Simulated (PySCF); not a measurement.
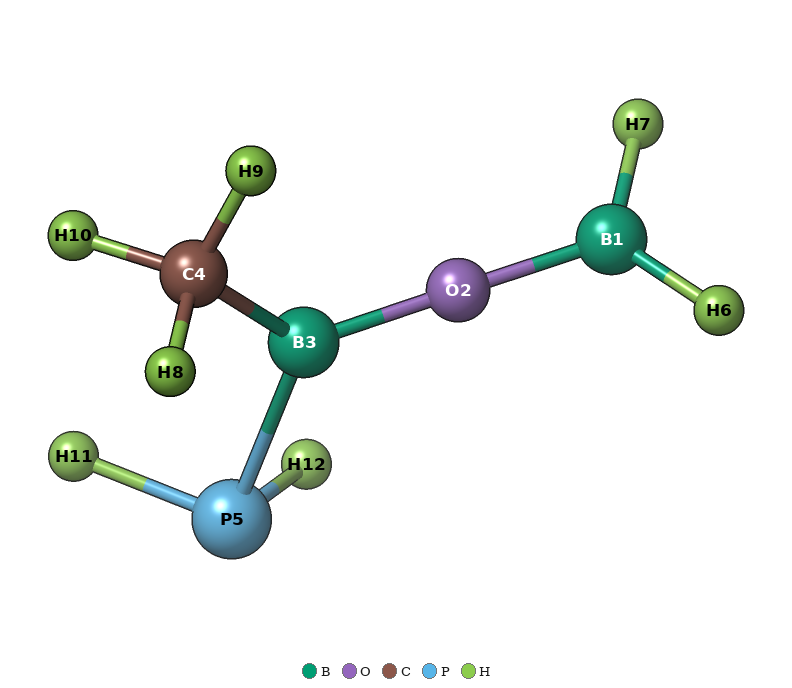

The geometry was computed by an optimisation with PBE0-D3(BJ)/def2-SVP. No frequency run is at hand to confirm it as a minimum. Properties computed with B3LYP/pcJ-1 indirect spin-spin coupling, non-relativistic, gas phase (PySCF 2.14.0). Isotopes: 11B, 13C, 1H, 17O, 31P.

Give the spin–spin coupling constants of these pairs, with the number of bonds between them: B1/H7, O2/B3, B3/P5, B3/C4, P5/H11, P5/H8, P5/H9.

```csv
pair,bonds apart,J (Hz)
"B1, H7",1,158.5
"O2, B3",1,−23.4
"B3, P5",1,40.6
"B3, C4",1,61.2
"P5, H11",1,199.9
"P5, H8",3,9.1
"P5, H9",3,16.1
```

Time and hardware: the B3LYP/pcJ-1 indirect spin-spin coupling run behind this (12 atoms in its input) took 27 s of wall time on one thread (processor not recorded).
